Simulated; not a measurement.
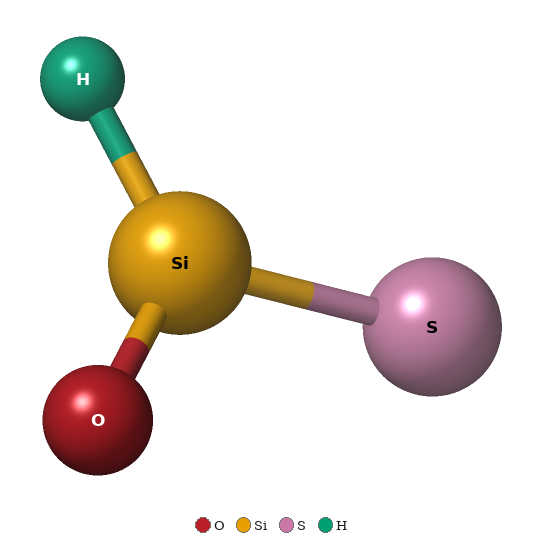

The species is neutral and a spin doublet. Computed geometry: PBE-D4/def2-SVP optimisation. No frequency run is at hand to confirm it as a minimum. Properties computed with UKS PBE-D4/def2-SVP.

**Estimate the ⟨S²⟩ of the determinant.**

0.754.

**What is the dipole moment?**

2.64 D.

The run behind this (4 atoms in its input) needed 9.5 s on 2 threads of Arm Neoverse V2. The host was shared, so the time is rough. The program was a development build.
